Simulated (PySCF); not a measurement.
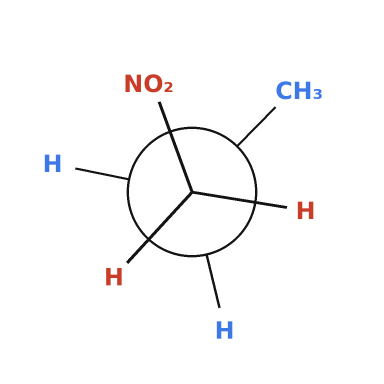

A Newman projection along the C–C bond, carbon in front; angles are drawn as computed, but eclipsed bonds slightly apart. The computed structure is the end point of a PBE0-D3(BJ)/def2-SVP optimisation. No frequency run is at hand to confirm it as a minimum.

### Which molecule is it?

C3H7NO2, CCC[N+](=O)[O-]

### What is the torsion angle from the front NO2 to the back CH3? The sign is positive where the front bond must turn clockwise to cover the back bond.

65°, synclinal (gauche). The conformation about this bond is staggered.

Timing: the PBE0-D3(BJ)/def2-SVP geometry optimisation behind this (13 atoms in its input) took 59 s (wall time) on one thread of Intel Xeon 6975P-C, with a peak memory of 0.52 GiB. The host was shared, so the time is rough.
